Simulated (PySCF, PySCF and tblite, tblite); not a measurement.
**C₆H₁₁FO: conformers and averaged spectra**

Aim: find the conformers of C₆H₁₁FO (`CO/C=C\[C@@H](C)CF`), weigh them, and average their properties.

Programs: PySCF 2.14.0 with density-fitted response routines of our own, and tblite 0.8.0. All values are computed, except where a source is named. Atoms count from 0 throughout.

### Step 1. The molecule as given

19 atoms, charge 0, multiplicity 1; geometry from: MMFF94s geometry.

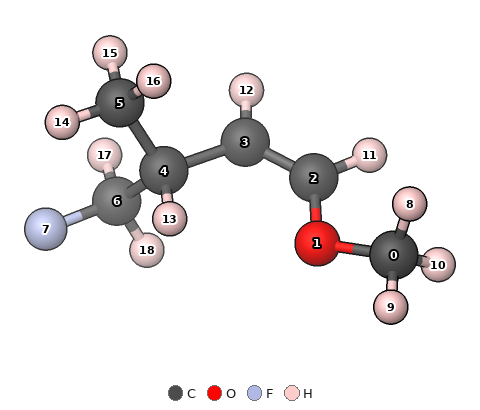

The starting geometry (carbon dark grey, oxygen red, fluorine light blue, hydrogen pink), atoms numbered.

### Step 2. GFN2-xTB relaxation, conformer 1

The job: settings as JSON, then the geometry in Å.

```
{"job": {"xc": "GFN2-xTB", "basis": "xTB", "kind": "relax"}, "charge": 0, "multiplicity": 1}
C      3.244900     0.288300     0.389700
O      1.909400    -0.206900     0.207900
C      1.199100     0.522100    -0.673100
C     -0.147900     0.508800    -0.727700
C     -1.030600    -0.302000     0.217200
C     -2.044800     0.620000     0.894100
C     -1.744900    -1.410100    -0.558700
F     -2.480700    -2.149300     0.318500
H      3.221300     1.328000     0.735200
H      3.728500    -0.315300     1.158900
H      3.805200     0.205000    -0.541400
H      1.771900     1.111200    -1.370100
H     -0.652300     1.104000    -1.465800
H     -0.429100    -0.769600     0.999700
H     -2.665000     0.067000     1.603500
H     -2.708300     1.102000     0.182900
H     -1.529100     1.413600     1.463500
H     -2.424300    -1.022500    -1.318600
H     -1.033100    -2.085100    -1.033200
```

On the command line:

```
OMP_NUM_THREADS=1 python ens_run.py task.json out
```

This one command runs the whole study; its stages follow in the order run.

The program printed:

```text
step      E/eV     max force
  0    -740.78864    1.724
  1    -740.82754    1.296
  2    -740.84347    0.236
  3    -740.84790    0.178
  4    -740.85508    0.162
  5    -740.85787    0.161
  6    -740.86023    0.102
  7    -740.86157    0.096
  8    -740.86293    0.098
  9    -740.86410    0.095
 10    -740.86515    0.082
 11    -740.86615    0.072
 12    -740.86736    0.079
 13    -740.86867    0.099
 14    -740.86969    0.068
 15    -740.87033    0.050
 16    -740.87086    0.056
 17    -740.87140    0.052
 18    -740.87188    0.044
 19    -740.87226    0.042
 20    -740.87259    0.047
 21    -740.87298    0.054
 22    -740.87348    0.062
 23    -740.87400    0.057
 24    -740.87447    0.053
 25    -740.87490    0.050
 26    -740.87533    0.047
 27    -740.87574    0.045
 28    -740.87606    0.035
 29    -740.87606    0.035
 30    -740.87618    0.025
 31    -740.87634    0.034
 32    -740.87637    0.033
 33    -740.87642    0.034
 34    -740.87651    0.020
 35    -740.87654    0.020
 36    -740.87661    0.026
 37    -740.87665    0.025
 38    -740.87670    0.017
 39    -740.87674    0.018
 40    -740.87680    0.030
 41    -740.87686    0.033
 42    -740.87693    0.025
 43    -740.87699    0.022
 44    -740.87704    0.021
 45    -740.87709    0.020
 46    -740.87714    0.018
 47    -740.87719    0.016
 48    -740.87723    0.016
 49    -740.87727    0.016
 50    -740.87732    0.017
 51    -740.87737    0.016
 52    -740.87741    0.014
 53    -740.87745    0.014
 54    -740.87748    0.013
 55    -740.87751    0.012
 56    -740.87753    0.010
 57    -740.87755    0.009
 58    -740.87757    0.011
 59    -740.87759    0.014
 60    -740.87762    0.016
 61    -740.87764    0.013
 62    -740.87767    0.013
 63    -740.87770    0.016
 64    -740.87775    0.021
 65    -740.87779    0.017
 66    -740.87782    0.009
 67    -740.87784    0.010
 68    -740.87787    0.014
 69    -740.87790    0.017
 70    -740.87793    0.015
 71    -740.87796    0.012
 72    -740.87799    0.013
 73    -740.87801    0.014
 74    -740.87805    0.017
 75    -740.87808    0.014
 76    -740.87811    0.014
 77    -740.87814    0.010
 78    -740.87815    0.013
 79    -740.87817    0.012
 80    -740.87819    0.010
 81    -740.87821    0.011
 82    -740.87823    0.013
 83    -740.87827    0.017
 84    -740.87832    0.019
 85    -740.87837    0.017
 86    -740.87844    0.018
 87    -740.87850    0.018
 88    -740.87856    0.021
 89    -740.87863    0.032
 90    -740.87869    0.014
 91    -740.87874    0.013
 92    -740.87876    0.013
 93    -740.87877    0.013
 94    -740.87881    0.013
 95    -740.87884    0.011
 96    -740.87887    0.010
 97    -740.87888    0.010
 98    -740.87890    0.010
 99    -740.87891    0.010
100    -740.87893    0.007
101    -740.87894    0.008
102    -740.87895    0.008
103    -740.87896    0.009
104    -740.87897    0.007
105    -740.87898    0.006
106    -740.87898    0.006
107    -740.87899    0.005
108    -740.87900    0.009
109    -740.87901    0.012
110    -740.87904    0.011
111    -740.87906    0.010
112    -740.87907    0.009
113    -740.87909    0.009
114    -740.87910    0.008
115    -740.87911    0.008
116    -740.87912    0.006
117    -740.87913    0.003
```

It took 0.68 s on 1 thread of Arm Neoverse V1, shared host.

Relaxing gained 0.090 eV and moved the atoms by 0.14 Å on average (rms).

**GFN2-xTB relaxation, conformer 2**

The job: settings as JSON, then the geometry in Å.

```
{"job": {"xc": "GFN2-xTB", "basis": "xTB", "kind": "relax"}, "charge": 0, "multiplicity": 1}
C      3.228000    -0.115700    -0.088000
O      1.848200    -0.463500    -0.289100
C      1.158900    -0.452400     0.896100
C     -0.166100    -0.199900     0.939500
C     -1.041400     0.109200    -0.236600
C     -2.021900    -1.040000    -0.490000
C     -1.804700     1.422700    -0.034800
F     -0.923100     2.461100     0.071700
H      3.709500    -0.089400    -1.066100
H      3.300600     0.879500     0.370900
H      3.729000    -0.861200     0.527300
H      1.727700    -0.677500     1.779600
H     -0.654400    -0.231000     1.932000
H     -0.414200     0.232100    -1.141800
H     -2.642300    -0.830700    -1.364500
H     -2.686700    -1.188400     0.381400
H     -1.480200    -1.975100    -0.662900
H     -2.468900     1.625200    -0.876600
H     -2.407700     1.404100     0.889600
```

The program printed:

```text
step      E/eV     max force
  0    -740.77068    1.826
  1    -740.81846    1.115
  2    -740.83245    0.426
  3    -740.83777    0.181
  4    -740.84273    0.134
  5    -740.84528    0.123
  6    -740.84796    0.115
  7    -740.84963    0.105
  8    -740.85096    0.084
  9    -740.85225    0.111
 10    -740.85386    0.113
 11    -740.85575    0.114
 12    -740.85773    0.110
 13    -740.85942    0.104
 14    -740.86070    0.081
 15    -740.86174    0.095
 16    -740.86265    0.086
 17    -740.86334    0.066
 18    -740.86388    0.059
 19    -740.86441    0.063
 20    -740.86506    0.077
 21    -740.86584    0.078
 22    -740.86664    0.084
 23    -740.86732    0.060
 24    -740.86786    0.051
 25    -740.86830    0.044
 26    -740.86867    0.047
 27    -740.86901    0.038
 28    -740.86901    0.038
 29    -740.86916    0.031
 30    -740.86938    0.054
 31    -740.86943    0.037
 32    -740.86948    0.040
 33    -740.86960    0.021
 34    -740.86963    0.019
 35    -740.86969    0.025
 36    -740.86972    0.026
 37    -740.86977    0.016
 38    -740.86981    0.019
 39    -740.86987    0.026
 40    -740.86992    0.032
 41    -740.86998    0.025
 42    -740.87003    0.018
 43    -740.87008    0.016
 44    -740.87012    0.018
 45    -740.87016    0.016
 46    -740.87019    0.013
 47    -740.87022    0.016
 48    -740.87026    0.017
 49    -740.87031    0.018
 50    -740.87035    0.017
 51    -740.87040    0.017
 52    -740.87043    0.016
 53    -740.87048    0.017
 54    -740.87052    0.014
 55    -740.87056    0.010
 56    -740.87058    0.007
 57    -740.87058    0.006
 58    -740.87059    0.008
 59    -740.87060    0.007
 60    -740.87061    0.006
 61    -740.87062    0.009
 62    -740.87063    0.009
 63    -740.87064    0.009
 64    -740.87065    0.009
 65    -740.87067    0.009
 66    -740.87068    0.010
 67    -740.87070    0.011
 68    -740.87072    0.012
 69    -740.87074    0.010
 70    -740.87076    0.010
 71    -740.87077    0.009
 72    -740.87079    0.009
 73    -740.87080    0.007
 74    -740.87081    0.008
 75    -740.87082    0.009
 76    -740.87084    0.012
 77    -740.87087    0.016
 78    -740.87090    0.016
 79    -740.87093    0.012
 80    -740.87095    0.011
 81    -740.87097    0.010
 82    -740.87100    0.014
 83    -740.87102    0.015
 84    -740.87105    0.013
 85    -740.87107    0.012
 86    -740.87110    0.014
 87    -740.87114    0.016
 88    -740.87118    0.017
 89    -740.87122    0.016
 90    -740.87127    0.016
 91    -740.87131    0.013
 92    -740.87136    0.015
 93    -740.87140    0.011
 94    -740.87143    0.017
 95    -740.87144    0.015
 96    -740.87146    0.007
 97    -740.87147    0.006
 98    -740.87148    0.004
 99    -740.87148    0.005
100    -740.87149    0.005
101    -740.87149    0.005
102    -740.87150    0.005
103    -740.87151    0.006
104    -740.87152    0.008
105    -740.87154    0.009
106    -740.87155    0.006
107    -740.87155    0.004
108    -740.87156    0.004
109    -740.87156    0.005
110    -740.87156    0.004
111    -740.87157    0.004
112    -740.87157    0.004
113    -740.87157    0.004
114    -740.87157    0.003
```

It took 0.66 s on 1 thread of Arm Neoverse V1, shared host.

Gain 0.101 eV; displacement 0.13 Å root mean square.

### Step 3. GFN2-xTB relaxation, conformer 3

The job: settings as JSON, then the geometry in Å.

```
{"job": {"xc": "GFN2-xTB", "basis": "xTB", "kind": "relax"}, "charge": 0, "multiplicity": 1}
C      3.213200     0.391500     0.577500
O      1.802000     0.150400     0.690800
C      1.314500    -0.540500    -0.369000
C     -0.001900    -0.573300    -0.665100
C     -1.089900     0.107800     0.140700
C     -1.836000     1.102700    -0.763300
C     -2.056900    -0.912200     0.722200
F     -2.688000    -1.581800    -0.269300
H      3.425600     0.967300    -0.326800
H      3.517700     0.981900     1.448400
H      3.764300    -0.547200     0.575600
H      2.033800    -1.068100    -0.968900
H     -0.329800    -1.161900    -1.507900
H     -0.646400     0.670900     0.964300
H     -2.615200     1.631700    -0.193200
H     -2.310500     0.606200    -1.600000
H     -1.144500     1.864800    -1.152800
H     -1.537900    -1.657100     1.346500
H     -2.823500    -0.423900     1.343100
```

The program printed:

```text
step      E/eV     max force
  0    -740.77724    1.861
  1    -740.81891    1.419
  2    -740.83623    0.212
  3    -740.83980    0.146
  4    -740.84559    0.149
  5    -740.84792    0.125
  6    -740.84996    0.079
  7    -740.85063    0.063
  8    -740.85119    0.052
  9    -740.85174    0.066
 10    -740.85237    0.067
 11    -740.85305    0.068
 12    -740.85386    0.078
 13    -740.85471    0.075
 14    -740.85540    0.066
 15    -740.85593    0.060
 16    -740.85645    0.060
 17    -740.85710    0.066
 18    -740.85777    0.061
 19    -740.85830    0.054
 20    -740.85863    0.039
 21    -740.85863    0.039
 22    -740.85876    0.032
 23    -740.85917    0.033
 24    -740.85927    0.036
 25    -740.85957    0.029
 26    -740.85971    0.029
 27    -740.85989    0.027
 28    -740.86004    0.032
 29    -740.86021    0.030
 30    -740.86034    0.025
 31    -740.86042    0.020
 32    -740.86047    0.020
 33    -740.86052    0.018
 34    -740.86057    0.018
 35    -740.86062    0.016
 36    -740.86067    0.017
 37    -740.86074    0.020
 38    -740.86083    0.024
 39    -740.86093    0.027
 40    -740.86105    0.029
 41    -740.86119    0.030
 42    -740.86134    0.029
 43    -740.86148    0.025
 44    -740.86158    0.020
 45    -740.86164    0.017
 46    -740.86168    0.013
 47    -740.86170    0.012
 48    -740.86172    0.008
 49    -740.86173    0.007
 50    -740.86174    0.010
 51    -740.86175    0.012
 52    -740.86177    0.013
 53    -740.86179    0.011
 54    -740.86181    0.012
 55    -740.86184    0.013
 56    -740.86187    0.021
 57    -740.86193    0.023
 58    -740.86199    0.018
 59    -740.86205    0.019
 60    -740.86211    0.021
 61    -740.86219    0.022
 62    -740.86226    0.020
 63    -740.86231    0.021
 64    -740.86235    0.018
 65    -740.86240    0.016
 66    -740.86245    0.019
 67    -740.86249    0.015
 68    -740.86254    0.016
 69    -740.86259    0.019
 70    -740.86265    0.024
 71    -740.86272    0.020
 72    -740.86278    0.017
 73    -740.86284    0.015
 74    -740.86289    0.019
 75    -740.86295    0.020
 76    -740.86300    0.015
 77    -740.86304    0.014
 78    -740.86308    0.018
 79    -740.86314    0.022
 80    -740.86320    0.023
 81    -740.86328    0.025
 82    -740.86336    0.022
 83    -740.86349    0.034
 84    -740.86361    0.031
 85    -740.86369    0.022
 86    -740.86374    0.015
 87    -740.86378    0.019
 88    -740.86381    0.018
 89    -740.86385    0.011
 90    -740.86387    0.011
 91    -740.86388    0.014
 92    -740.86391    0.018
 93    -740.86395    0.020
 94    -740.86399    0.017
 95    -740.86403    0.016
 96    -740.86407    0.017
 97    -740.86411    0.021
 98    -740.86417    0.021
 99    -740.86421    0.018
100    -740.86424    0.015
101    -740.86427    0.012
102    -740.86429    0.014
103    -740.86431    0.010
104    -740.86433    0.011
105    -740.86434    0.009
106    -740.86437    0.012
107    -740.86439    0.009
108    -740.86440    0.009
109    -740.86441    0.007
110    -740.86441    0.007
111    -740.86443    0.006
112    -740.86443    0.005
113    -740.86444    0.006
114    -740.86444    0.006
115    -740.86445    0.007
116    -740.86446    0.008
117    -740.86447    0.007
118    -740.86448    0.006
119    -740.86449    0.006
120    -740.86450    0.006
121    -740.86450    0.004
122    -740.86451    0.004
```

Run time: 0.73 s. Hardware: 1 thread of Arm Neoverse V1, shared host.

Gain 0.087 eV; displacement 0.18 Å root mean square.

**GFN2-xTB relaxation, conformer 4**

The job: settings as JSON, then the geometry in Å.

```
{"job": {"xc": "GFN2-xTB", "basis": "xTB", "kind": "relax"}, "charge": 0, "multiplicity": 1}
C      2.936100    -0.654900    -0.363200
O      1.572600    -0.589200     0.081400
C      1.231700     0.646900     0.528200
C     -0.044500     1.043500     0.716600
C     -1.325400     0.246500     0.551400
C     -2.146800     0.862400    -0.599200
C     -1.182600    -1.258100     0.325300
F     -2.417700    -1.824100     0.378700
H      3.627000    -0.450500     0.460700
H      3.114700    -1.665600    -0.725000
H      3.089100     0.048600    -1.188300
H      2.046700     1.321900     0.711700
H     -0.198300     2.059500     1.083500
H     -1.904300     0.380000     1.461800
H     -3.121500     0.383400    -0.683100
H     -1.627400     0.761300    -1.545100
H     -2.320900     1.933500    -0.420700
H     -0.748800    -1.510400    -0.644700
H     -0.589500    -1.725500     1.125800
```

The program printed:

```text
step      E/eV     max force
  0    -740.74333    1.808
  1    -740.78261    1.281
  2    -740.79834    0.283
  3    -740.80272    0.217
  4    -740.81020    0.144
  5    -740.81273    0.123
  6    -740.81548    0.090
  7    -740.81683    0.074
  8    -740.81825    0.089
  9    -740.81946    0.087
 10    -740.82081    0.103
 11    -740.82236    0.111
 12    -740.82422    0.095
 13    -740.82586    0.079
 14    -740.82685    0.056
 15    -740.82738    0.053
 16    -740.82787    0.059
 17    -740.82845    0.068
 18    -740.82911    0.074
 19    -740.82979    0.061
 20    -740.83054    0.071
 21    -740.83141    0.090
 22    -740.83233    0.087
 23    -740.83311    0.062
 24    -740.83366    0.049
 25    -740.83405    0.043
 26    -740.83435    0.045
 27    -740.83462    0.046
 28    -740.83485    0.034
 29    -740.83485    0.034
 30    -740.83495    0.028
 31    -740.83510    0.021
 32    -740.83514    0.025
 33    -740.83527    0.024
 34    -740.83539    0.027
 35    -740.83549    0.020
 36    -740.83558    0.022
 37    -740.83566    0.027
 38    -740.83573    0.018
 39    -740.83578    0.014
 40    -740.83582    0.014
 41    -740.83585    0.017
 42    -740.83589    0.017
 43    -740.83594    0.019
 44    -740.83599    0.017
 45    -740.83603    0.019
 46    -740.83608    0.016
 47    -740.83615    0.020
 48    -740.83622    0.020
 49    -740.83628    0.022
 50    -740.83634    0.023
 51    -740.83641    0.021
 52    -740.83650    0.025
 53    -740.83658    0.023
 54    -740.83664    0.015
 55    -740.83669    0.016
 56    -740.83675    0.018
 57    -740.83681    0.018
 58    -740.83687    0.018
 59    -740.83692    0.020
 60    -740.83698    0.021
 61    -740.83704    0.020
 62    -740.83710    0.014
 63    -740.83714    0.015
 64    -740.83718    0.014
 65    -740.83721    0.012
 66    -740.83724    0.012
 67    -740.83727    0.013
 68    -740.83730    0.012
 69    -740.83733    0.016
 70    -740.83738    0.016
 71    -740.83742    0.018
 72    -740.83747    0.018
 73    -740.83753    0.017
 74    -740.83761    0.022
 75    -740.83769    0.019
 76    -740.83776    0.020
 77    -740.83783    0.023
 78    -740.83789    0.021
 79    -740.83797    0.020
 80    -740.83806    0.022
 81    -740.83814    0.026
 82    -740.83824    0.035
 83    -740.83836    0.035
 84    -740.83855    0.031
 85    -740.83884    0.026
 86    -740.83894    0.032
 87    -740.83909    0.029
 88    -740.83923    0.026
 89    -740.83940    0.028
 90    -740.83949    0.032
 91    -740.83958    0.030
 92    -740.83967    0.027
 93    -740.83980    0.028
 94    -740.83993    0.026
 95    -740.84003    0.027
 96    -740.84015    0.029
 97    -740.84025    0.021
 98    -740.84031    0.016
 99    -740.84034    0.025
100    -740.84037    0.018
101    -740.84042    0.018
102    -740.84049    0.021
103    -740.84054    0.018
104    -740.84058    0.018
105    -740.84062    0.015
106    -740.84066    0.013
107    -740.84071    0.015
108    -740.84076    0.013
109    -740.84079    0.018
110    -740.84082    0.010
111    -740.84084    0.011
112    -740.84086    0.011
113    -740.84088    0.009
114    -740.84089    0.007
115    -740.84090    0.005
116    -740.84090    0.006
117    -740.84091    0.005
118    -740.84091    0.005
119    -740.84092    0.005
120    -740.84093    0.006
121    -740.84095    0.008
122    -740.84096    0.009
123    -740.84098    0.011
124    -740.84100    0.011
125    -740.84102    0.009
126    -740.84103    0.009
127    -740.84105    0.008
128    -740.84106    0.008
129    -740.84107    0.006
130    -740.84108    0.006
131    -740.84109    0.007
132    -740.84110    0.008
133    -740.84111    0.007
134    -740.84112    0.006
135    -740.84113    0.008
136    -740.84114    0.008
137    -740.84115    0.007
138    -740.84117    0.008
139    -740.84119    0.008
140    -740.84121    0.012
141    -740.84124    0.015
142    -740.84127    0.016
143    -740.84132    0.015
144    -740.84138    0.019
145    -740.84147    0.023
146    -740.84157    0.024
147    -740.84166    0.022
148    -740.84175    0.019
149    -740.84184    0.017
150    -740.84192    0.017
151    -740.84198    0.018
152    -740.84204    0.019
153    -740.84210    0.018
154    -740.84216    0.019
155    -740.84222    0.022
156    -740.84228    0.018
157    -740.84235    0.020
158    -740.84245    0.025
159    -740.84262    0.033
160    -740.84292    0.042
161    -740.84328    0.040
162    -740.84339    0.051
163    -740.84355    0.077
164    -740.84393    0.032
165    -740.84391    0.072
166    -740.84434    0.032
167    -740.84470    0.034
168    -740.84523    0.037
169    -740.84551    0.055
170    -740.84561    0.050
171    -740.84592    0.053
172    -740.84615    0.025
173    -740.84632    0.028
174    -740.84652    0.031
175    -740.84670    0.033
176    -740.84695    0.030
177    -740.84711    0.031
178    -740.84725    0.025
179    -740.84734    0.022
180    -740.84747    0.024
181    -740.84757    0.021
182    -740.84768    0.021
183    -740.84778    0.019
184    -740.84786    0.018
185    -740.84794    0.018
186    -740.84802    0.021
187    -740.84809    0.021
188    -740.84819    0.025
189    -740.84831    0.023
190    -740.84851    0.030
191    -740.84870    0.031
192    -740.84889    0.029
193    -740.84902    0.021
194    -740.84913    0.028
195    -740.84921    0.035
196    -740.84930    0.021
197    -740.84939    0.020
198    -740.84953    0.019
199    -740.84960    0.020
200    -740.84969    0.023
201    -740.84977    0.021
202    -740.84985    0.020
203    -740.84992    0.020
204    -740.84999    0.017
205    -740.85003    0.013
206    -740.85006    0.011
207    -740.85009    0.011
208    -740.85011    0.008
209    -740.85012    0.007
210    -740.85013    0.009
211    -740.85014    0.010
212    -740.85015    0.009
213    -740.85016    0.006
214    -740.85017    0.007
215    -740.85018    0.006
216    -740.85018    0.007
217    -740.85019    0.007
218    -740.85019    0.005
219    -740.85020    0.004
```

Wall time 1.3 s (1 thread of Arm Neoverse V1, shared host).

The energy fell by 0.107 eV, and the atoms moved 0.58 Å (root mean square).

[end of part 1 of 4]
